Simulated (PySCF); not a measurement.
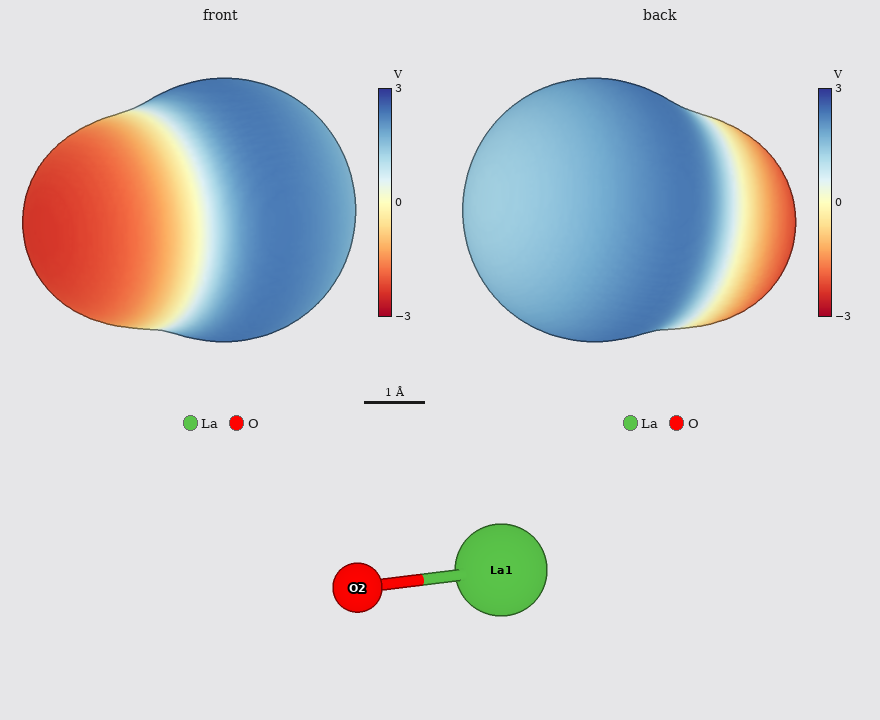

LaO (doublet). The electrostatic potential painted on the density surface at 0.002 e/bohr³, seen from the front and from behind; the colour scale runs from red (negative) to blue (positive). The bare structure is drawn below in the same view.

The calculation used PBE0/x2c-SVPall, spin-free X2C-1e, Gaussian nucleus, at a bond length of 1.835 Å in PySCF.

Where is the surface potential most negative and most positive?

Answer. The most negative region (about −2.3 V) lies over O2, the most positive (about +2.3 V) over La1. O2 is a likely acceptor of a hydrogen bond.
